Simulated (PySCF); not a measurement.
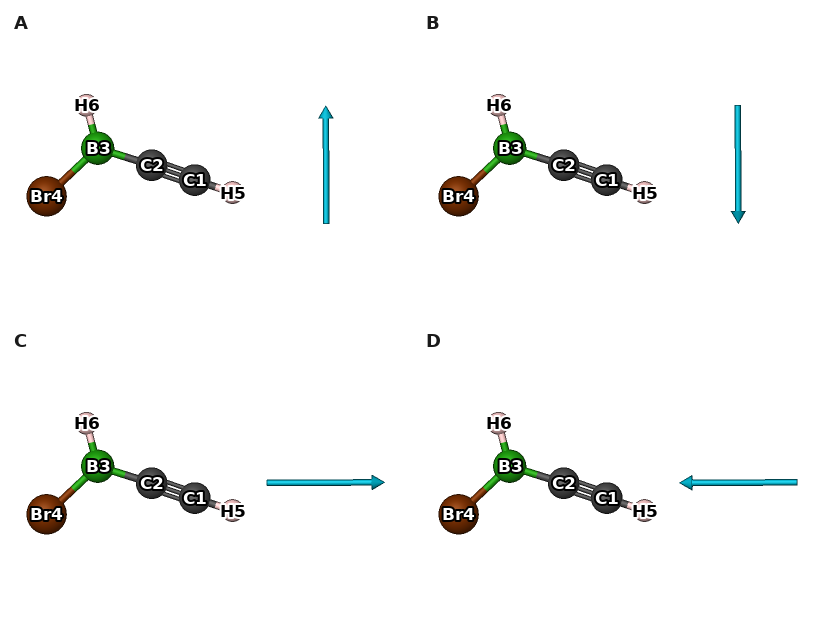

The same molecule four times, each with an arrow. The geometry was computed by an optimisation with GFN2-xTB. No frequency run is at hand to confirm it as a minimum. Method: CAM-B3LYP/def2-SVPD, gas phase (PySCF 2.14.0).

Which arrow points along the dipole moment, from the negative to the positive end?

Answer. C. The dipole moment is 1.37 D; it points from the side of Br4 to the side of H5 (the outermost atoms at the two ends).

The geometry is semi-empirical. Around B, Br such bond lengths and angles can be off by a tenth of an ångström or more and by several degrees, and values that hang on the shape move with them.

The TDDFT CAM-B3LYP/def2-SVPD run behind this (6 atoms in its input) needed 16 s (wall time) on one thread of Arm Neoverse N1, with a peak memory of 0.47 GiB. The host was shared, so the time is rough.
